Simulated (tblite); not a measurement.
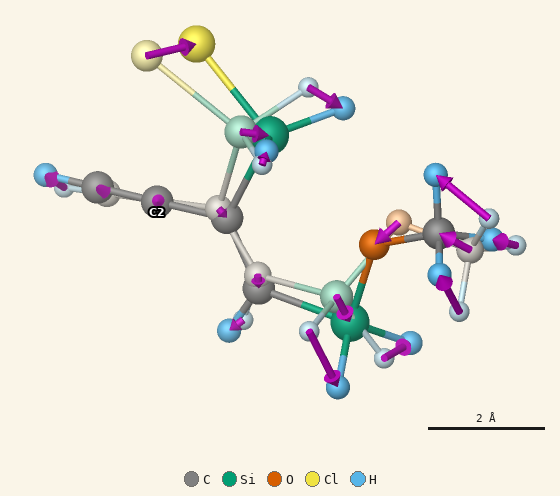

A relaxation of C$_{5}$H$_{9}$ClOSi$_{2}$. The starting structure is drawn faded, the final one solid; purple arrows show the displacements, at their true length. The two geometries are superimposed by the best rigid fit.

A ball-and-stick model, seen at a tilt.

The calculation used tblite 0.8.0, GFN2-xTB geometry optimisation, gas phase. 

Describe the change and its energy.

Answer. After 172 geometry steps the energy has fallen by 70.9 kJ/mol. The largest move after the best rigid fit is that of an H atom, 1.36 Å. Largest moves by element: H 1.36 Å, Cl 1.04 Å, C 0.71 Å, Si 0.70 Å, O 0.58 Å. Near-neighbour distances that change, for instance: O–Si 3.157 → 2.662 Å, Si–Si 3.295 → 3.532 Å, C–Si 1.833 → 1.903 Å, O–Si 1.699 → 1.630 Å. Bond angles that change, for instance: Si–O–C 110.9° → 128.1°, C–Si–O 115.2° → 100.3°, Cl–Si–H 113.4° → 104.3°. Among other motions, groups turn about C–O by about 45°, C–Si by about 40°, C–Si by about 20°. The run took 3.2 s on 1 thread of Arm Neoverse N1 (shared host).
